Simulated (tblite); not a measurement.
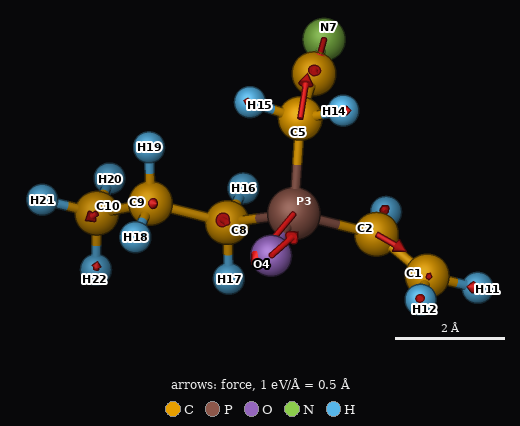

Starting geometry of C₇H₁₂NOP with the computed forces as red arrows. Style: ball-and-stick. Shown at a tilt.

These are results of GFN2-xTB geometry optimisation, gas phase (tblite), not measurements. 

Question: What follows when this structure is relaxed?

Answer: It isn't relaxed: the largest force vector, on the P atom, is 3.09 eV/Å. The final displacements have little in common with the starting forces (cosine between the two patterns 0.12). After 94 geometry steps the energy has fallen by 22.2 kJ/mol. The atom that moves furthest after the best rigid fit is an H atom (0.43 Å). Largest moves by element: H 0.43 Å, C 0.16 Å, O 0.13 Å, N 0.08 Å, P 0.05 Å. Some distances before and after: C–P 1.801 → 1.865 Å, C–C 1.467 → 1.427 Å, O–P 1.502 → 1.466 Å, C–P 1.778 → 1.813 Å. Bond angles that change, for instance: C–P–O 120.4° → 115.2°, O–P–C 110.4° → 114.9°, C–C–H 118.9° → 123.3°. The run took 0.71 s on 1 thread of Arm Neoverse V2 (shared host).
